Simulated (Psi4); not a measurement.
# Frequency calculation, with input and output: CH4AlO2

- system: CH4AlO2, multiplicity 2, SMILES C[O][Al][OH]
- method: PBE0/def2-SVP, UKS, dispersion D3(BJ) (Psi4 1.11)

The geometry was optimised with PBE0/def2-SVP.

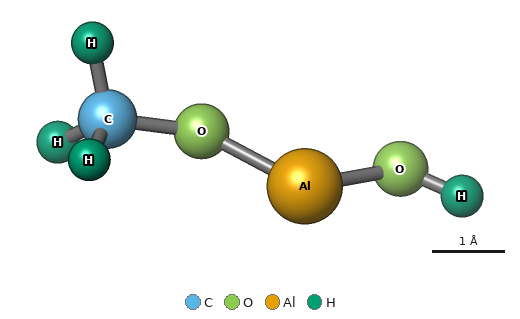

The structure as given in the input (ball-and-stick view, seen at a tilt). Sticks mark near contacts.

**The input (run.py)**
```python
import numpy as np
from ase.calculators.psi4 import Psi4
from ase.io import read
from ase.vibrations import Vibrations

atoms = read('ch4alo2.xyz')
calc = Psi4(atoms=atoms, method='pbe0-d3(bj)', basis='def2-SVP', memory='1600MB', num_threads=1, charge=0, multiplicity=2, label='psi4-calc', reference='uks')
atoms.calc = calc

vib = Vibrations(atoms, delta=0.005)
vib.run()
vib.summary()
```

**File ch4alo2.xyz**
```
8
CH4AlO2
C      0.278769     1.371284    -0.653306
O     -0.029413     0.275481     0.134862
Al    -0.076514    -1.419045     0.115541
O     -0.602546    -2.183537     1.550248
H      0.659799     1.094060    -1.654688
H     -0.611620     2.007800    -0.803548
H      1.050011     1.996172    -0.168413
H     -0.676539    -3.136809     1.628670
```

Hardware: 1 thread of Intel Xeon @ 2.50GHz (Skylake/Cascade Lake), 160 GiB of memory available, shared host.

Launched with:
```bash
python run.py
```

**The program's output**
```
gradient() will perform analytic gradient computation.

   => Loading Basis Set <=

    Name: DEF2-SVP
    Role: ORBITAL
    Keyword: BASIS

   => PBE0-D3(BJ): Empirical Dispersion <=

        s6 =       1.000000
        s8 =       1.217700
        a1 =       0.414500
        a2 =       4.859300

         ---------------------------------------------------------
                                   SCF
                              UKS Reference
                        1 Threads,   1525 MiB Core
         ---------------------------------------------------------

  ==> Geometry <==

    Molecular point group: c1
    Full point group: C1

    Geometry (in Angstrom), charge = 0, multiplicity = 2:

       Center              X                  Y                   Z               Mass
    ------------   -----------------  -----------------  -----------------  -----------------
         C            0.390797244994     2.042929875157    -0.936365843339    12.000000000000
         O            0.082615244994     0.947126875157    -0.148197843339    15.994914619570
         AL           0.035514244994    -0.747399124843    -0.167518843339    26.981538530000
         O           -0.490517755006    -1.511891124843     1.267188156661    15.994914619570
         H            0.771827244994     1.765705875157    -1.937747843339     1.007825032230
         H           -0.499591755006     2.679445875157    -1.086607843339     1.007825032230
         H            1.162039244994     2.667817875157    -0.451472843339     1.007825032230
         H           -0.564510755006    -2.465163124843     1.350610156661     1.007825032230

  Running in c1 symmetry.

  Rotational constants: A =      1.10680  B =      0.09429  C =      0.08834 [cm^-1]
  Rotational constants: A =  33181.09251  B =   2826.59978  C =   2648.24977 [MHz]
  Nuclear repulsion =  148.459325982884025

  Charge       = 0
  Multiplicity = 2
  Electrons    = 39
  Nalpha       = 20
  Nbeta        = 19

  ==> Algorithm <==

  SCF Algorithm Type is DF.
  DIIS enabled.
  MOM disabled.
  Fractional occupation disabled.
  Guess Type is SAD.
  Energy threshold   = 1.00e-08
  Density threshold  = 1.00e-08
  Integral threshold = 1.00e-12

  ==> Primary Basis <==

  Basis Set: DEF2-SVP
    Blend: DEF2-SVP
    Number of shells: 38
    Number of basis functions: 80
    Number of Cartesian functions: 84
    Spherical Harmonics?: true
    Max angular momentum: 2

  ==> DFT Potential <==

   => LibXC <=

    Version 7.1.2

   => Composite Functional: PBE0-D3BJ2B <=

    PBE0-d3bj2b Hyb-GGA Exchange-Correlation Functional

    Deriv               =              1
    GGA                 =           TRUE
    Meta                =          FALSE

    Exchange Hybrid     =           TRUE
    MP2 Hybrid          =          FALSE

   => Exchange Functionals <=

    0.7500   Perdew, Burke & Ernzerhof

   => Exact (HF) Exchange <=

    0.2500               HF

   => Correlation Functionals <=

    1.0000   Perdew, Burke & Ernzerhof

   => LibXC Density Thresholds  <==

    XC_HYB_GGA_XC_PBEH:  1.00E-15

   => Molecular Quadrature <=

    Radial Scheme          =       TREUTLER
    Pruning Scheme         =           NONE
    Nuclear Scheme         =       TREUTLER

    Blocking Scheme        =         OCTREE
    BS radius alpha        =              1
    Pruning alpha          =              1
    Radial Points          =             75
    Spherical Points       =            302
    Total Points           =         173960
    Total Blocks           =           1369
    Max Points             =            256
    Max Functions          =             78
    Weights Tolerance      =       1.00E-15

   => Loading Basis Set <=

    Name: (DEF2-SVP AUX)
    Role: JKFIT
    Keyword: DF_BASIS_SCF

  ==> Integral Setup <==

  DFHelper Memory: AOs need 0.022 GiB; user supplied 0.823 GiB.
  SCF_SUBTYPE=INCORE selected. In-core MEM_DF algorithm will be used.
  Using in-core AOs.

  ==> MemDFJK: Density-Fitted J/K Matrices <==

    J tasked:                   Yes
    K tasked:                   Yes
    wK tasked:                   No
    Memory [MiB]:               842
    Algorithm:                 Core
    Schwarz Cutoff:           1E-12
    Mask sparsity (%):       6.1875
    Fitting Condition:        1E-10

   => Auxiliary Basis Set <=

  Basis Set: (DEF2-SVP AUX)
    Blend: DEF2-UNIVERSAL-JKFIT
    Number of shells: 137
    Number of basis functions: 429
    Number of Cartesian functions: 510
    Spherical Harmonics?: true
    Max angular momentum: 4

  Cached 100.0% of DFT collocation blocks in 0.295 [GiB].

  Minimum eigenvalue in the overlap matrix is 1.1720159834E-02.
  Reciprocal condition number of the overlap matrix is 2.3004662234E-03.
    Using symmetric orthogonalization.

  ==> Pre-Iterations <==

  SCF Guess: Superposition of Atomic Densities via on-the-fly atomic UHF (no occupation information).

   -------------------------
    Irrep   Nso     Nmo
   -------------------------
     A         80      80
   -------------------------
    Total      80      80
   -------------------------

  ==> Iterations <==

                           Total Energy        Delta E     RMS |[F,P]|

   @DF-UKS iter SAD:  -432.07962479995746   -4.32080e+02   0.00000e+00
   @DF-UKS iter   1:  -432.50694807582300   -4.27323e-01   1.18525e-02 ADIIS/DIIS
   @DF-UKS iter   2:  -431.44414017587678    1.06281e+00   2.22323e-02 ADIIS/DIIS
   @DF-UKS iter   3:  -432.88396479047390   -1.43982e+00   1.68013e-03 ADIIS/DIIS
   @DF-UKS iter   4:  -432.89085204603066   -6.88726e-03   9.46788e-04 ADIIS/DIIS
   @DF-UKS iter   5:  -432.89304908242531   -2.19704e-03   3.07076e-04 ADIIS/DIIS
   @DF-UKS iter   6:  -432.89327008895606   -2.21007e-04   1.10669e-04 ADIIS/DIIS
   @DF-UKS iter   7:  -432.89330735104335   -3.72621e-05   2.20328e-05 DIIS
   @DF-UKS iter   8:  -432.89330931228659   -1.96124e-06   3.84180e-06 DIIS
   @DF-UKS iter   9:  -432.89330943512721   -1.22841e-07   1.24935e-06 DIIS
   @DF-UKS iter  10:  -432.89330944766419   -1.25370e-08   3.33468e-07 DIIS
   @DF-UKS iter  11:  -432.89330944874365   -1.07946e-09   9.94421e-08 DIIS
   @DF-UKS iter  12:  -432.89330944879254   -4.88853e-11   1.61242e-08 DIIS
   @DF-UKS iter  13:  -432.89330944879487   -2.33058e-12   4.73655e-09 DIIS
  Energy and wave function converged.

  ==> Post-Iterations <==

   Electrons on quadrature grid:
      Nalpha   =   20.0000180863 ; deviation = 1.809e-05
      Nbeta    =   19.0000167512 ; deviation = 1.675e-05
      Ntotal   =   39.0000348374 ; deviation = 3.484e-05

   @Spin Contamination Metric:   2.012917219E-03
   @S^2 Expected:                7.500000000E-01
   @S^2 Observed:                7.520129172E-01
   @S   Expected:                5.000000000E-01
   @S   Observed:                5.000000000E-01

    Orbital Energies [Eh]
    ---------------------

    Alpha Occupied:

       1A    -56.158431     2A    -19.191552     3A    -19.190752
       4A    -10.275447     5A     -4.191361     6A     -2.725421
       7A     -2.724540     8A     -2.720286     9A     -1.005015
      10A     -0.978522    11A     -0.679934    12A     -0.516599
      13A     -0.481179    14A     -0.450956    15A     -0.448104
      16A     -0.365468    17A     -0.331435    18A     -0.306923
      19A     -0.290025    20A     -0.211109

    Alpha Virtual:

      21A     -0.013615    22A      0.044728    23A      0.065264
      24A      0.101247    25A      0.131880    26A      0.154670
      27A      0.167407    28A      0.169381    29A      0.215984
      30A      0.317846    31A      0.348492    32A      0.430702
      33A      0.441575    34A      0.460376    35A      0.488129
      36A      0.497396    37A      0.516007    38A      0.588578
      39A      0.658583    40A      0.672091    41A      0.680699
      42A      0.683179    43A      0.725759    44A      0.789850
      45A      0.868065    46A      1.007325    47A      1.040061
      48A      1.047982    49A      1.054027    50A      1.151966
      51A      1.222120    52A      1.321304    53A      1.355631
      54A      1.481809    55A      1.500014    56A      1.541254
      57A      1.589040    58A      1.747914    59A      1.762130
      60A      1.772046    61A      1.835929    62A      1.866585
      63A      1.994313    64A      2.249814    65A      2.263801
      66A      2.315677    67A      2.333120    68A      2.655336
      69A      2.666320    70A      2.723209    71A      2.742886
      72A      2.868903    73A      2.880300    74A      2.884163
      75A      2.987890    76A      3.074526    77A      3.102989
      78A      3.237063    79A      3.402129    80A      3.722823

    Beta Occupied:

       1A    -56.155728     2A    -19.189018     3A    -19.187732
       4A    -10.275472     5A     -4.186594     6A     -2.722061
       7A     -2.718028     8A     -2.717434     9A     -1.000109
      10A     -0.971495    11A     -0.677928    12A     -0.512048
      13A     -0.475797    14A     -0.450739    15A     -0.446298
      16A     -0.347336    17A     -0.329047    18A     -0.296476
      19A     -0.289103

    Beta Virtual:

      20A     -0.088542    21A      0.019472    22A      0.060295
      23A      0.078657    24A      0.109426    25A      0.137888
      26A      0.155132    27A      0.175795    28A      0.196669
      29A      0.221623    30A      0.336481    31A      0.360397
      32A      0.453976    33A      0.475770    34A      0.485238
      35A      0.501946    36A      0.506487    37A      0.525847
      38A      0.591979    39A      0.661678    40A      0.672689
      41A      0.681680    42A      0.689829    43A      0.733562
      44A      0.799899    45A      0.876218    46A      1.009186
      47A      1.042098    48A      1.054211    49A      1.064112
      50A      1.156076    51A      1.228259    52A      1.324410
      53A      1.357121    54A      1.486152    55A      1.500378
      56A      1.541411    57A      1.591700    58A      1.748131
      59A      1.764317    60A      1.772612    61A      1.836924
      62A      1.866626    63A      1.995821    64A      2.250743
      65A      2.265005    66A      2.316347    67A      2.334036
      68A      2.659554    69A      2.666891    70A      2.729925
      71A      2.747510    72A      2.870314    73A      2.883831
      74A      2.889804    75A      2.988710    76A      3.075133
      77A      3.110243    78A      3.243238    79A      3.405294
      80A      3.725094

    Final Occupation by Irrep:
              A
    DOCC [    19 ]
    SOCC [     1 ]
    NA   [    20 ]
    NB   [    19 ]

  @DF-UKS Final Energy:  -432.89330944879487

   => Energetics <=

    Nuclear Repulsion Energy =            148.4593259828840246
    One-Electron Energy =                -893.6171024016557567
    Two-Electron Energy =                 344.4473846197831222
    DFT Exchange-Correlation Energy =     -32.1791739602258318
    Empirical Dispersion Energy =          -0.0037436895803937
    VV10 Nonlocal Energy =                  0.0000000000000000
    Total Energy =                       -432.8933094487948665

  UHF NO Occupations:
  HONO-2 :   18  A 1.9995835
  HONO-1 :   19  A 1.9995333
  HONO-0 :   20  A 1.0000000
  LUNO+0 :   21  A 0.0004667
  LUNO+1 :   22  A 0.0004165
  LUNO+2 :   23  A 0.0000944
  LUNO+3 :   24  A 0.0000082

Computation Completed

Properties will be evaluated at   0.000000,   0.000000,   0.000000 [a0]

Properties computed using the SCF density matrix

 Multipole Moments:

 ------------------------------------------------------------------------------------
     Multipole            Electronic (a.u.)      Nuclear  (a.u.)        Total (a.u.)
 ------------------------------------------------------------------------------------

 L = 1.  Multiply by 2.5417464519 to convert [e a0] to [Debye]
 Dipole X            :         -0.5984718            0.7804806            0.1820088
 Dipole Y            :         -5.4348339            5.0476156           -0.3872184
 Dipole Z            :          1.2480860           -1.8315904           -0.5835044
 Magnitude           :                                                    0.7235624

 ------------------------------------------------------------------------------------

	total time  =         10 seconds =       0.17 minutes

         ------------------------------------------------------------
                                   SCF GRAD
         ------------------------------------------------------------

  ==> Geometry <==

    Molecular point group: c1
    Full point group: C1

    Geometry (in Angstrom), charge = 0, multiplicity = 2:

       Center              X                  Y                   Z               Mass
    ------------   -----------------  -----------------  -----------------  -----------------
         C            0.390797244994     2.042929875157    -0.936365843339    12.000000000000
         O            0.082615244994     0.947126875157    -0.148197843339    15.994914619570
         AL           0.035514244994    -0.747399124843    -0.167518843339    26.981538530000
         O           -0.490517755006    -1.511891124843     1.267188156661    15.994914619570
         H            0.771827244994     1.765705875157    -1.937747843339     1.007825032230
         H           -0.499591755006     2.679445875157    -1.086607843339     1.007825032230
         H            1.162039244994     2.667817875157    -0.451472843339     1.007825032230
         H           -0.564510755006    -2.465163124843     1.350610156661     1.007825032230

  Nuclear repulsion =  148.459325982884053

  ==> Basis Set <==

  Basis Set: DEF2-SVP
    Blend: DEF2-SVP
    Number of shells: 38
    Number of basis functions: 80
    Number of Cartesian functions: 84
    Spherical Harmonics?: true
    Max angular momentum: 2

  ==> DFJKGrad: Density-Fitted SCF Gradients <==

    Gradient:                    1
    J tasked:                  Yes
    K tasked:                  Yes
    wK tasked:                  No
    Integrals threads:           1
    Memory [MiB]:             1144
    Schwarz Cutoff:          1E-12
    Fitting Condition:       1E-10

   => Auxiliary Basis Set <=

  Basis Set: (DEF2-SVP AUX)
    Blend: DEF2-UNIVERSAL-JKFIT
    Number of shells: 137
    Number of basis functions: 429
    Number of Cartesian functions: 510
    Spherical Harmonics?: true
    Max angular momentum: 4

  ==> DFT Potential <==

   => LibXC <=

    Version 7.1.2

   => Composite Functional: PBE0-D3BJ2B <=

    PBE0-d3bj2b Hyb-GGA Exchange-Correlation Functional

    Deriv               =              1
    GGA                 =           TRUE
    Meta                =          FALSE

    Exchange Hybrid     =           TRUE
    MP2 Hybrid          =          FALSE

   => Exchange Functionals <=

    0.7500   Perdew, Burke & Ernzerhof

   => Exact (HF) Exchange <=

    0.2500               HF

   => Correlation Functionals <=

    1.0000   Perdew, Burke & Ernzerhof

   => LibXC Density Thresholds  <==

    XC_HYB_GGA_XC_PBEH:  1.00E-15

   => Molecular Quadrature <=

    Radial Scheme          =       TREUTLER
    Pruning Scheme         =           NONE
    Nuclear Scheme         =       TREUTLER

    Blocking Scheme        =         OCTREE
    BS radius alpha        =              1
    Pruning alpha          =              1
    Radial Points          =             75
    Spherical Points       =            302
    Total Points           =         173960
    Total Blocks           =           1369
    Max Points             =            256
    Max Functions          =             78
    Weights Tolerance      =       1.00E-15

  -Total Gradient:
     Atom            X                  Y                   Z
    ------   -----------------  -----------------  -----------------
       1        0.000011118575    -0.000046378283     0.000013989374
       2       -0.000041757263    -0.000057205651    -0.000060345774
       3        0.000029752212     0.000103557999    -0.000026223419
       4        0.000110885954     0.000438673492     0.000018008554
       5        0.000002375253    -0.000091376430     0.000025909224
       6       -0.000018145283    -0.000083554060     0.000041752949
       7        0.000005591111     0.000003753961     0.000000586662
       8       -0.000154657514    -0.000488381698     0.000121264242

	total time  =          2 seconds =       0.03 minutes
```

**Standard output**
```
---------------------
  #    meV     cm^-1
---------------------
  0    1.2i      9.7i
  1    1.1i      8.7i
  2    0.6i      4.7i
  3    0.6i      4.5i
  4    0.3i      2.5i
  5    0.4       3.0
  6    7.1      57.0
  7   11.0      88.8
  8   14.2     114.8
  9   29.4     237.5
 10   37.2     299.8
 11   69.5     560.5
 12   83.1     670.0
 13  108.7     876.3
 14  147.0    1185.2
 15  147.3    1188.0
 16  158.4    1277.9
 17  182.6    1472.6
 18  183.3    1478.1
 19  183.9    1483.3
 20  372.1    3000.9
 21  381.8    3079.8
 22  383.6    3094.1
 23  492.3    3970.7
---------------------
Zero-point energy: 1.496 eV
```

**Summary**

- outcome: converged
- total energy: −432.893310 hartree
- dispersion energy: −0.003744 hartree
- basis functions: 80
- ⟨S²⟩: 0.752
- dipole moment: 1.84 D
- wall time: 10 min
- peak memory: 1.7 GiB
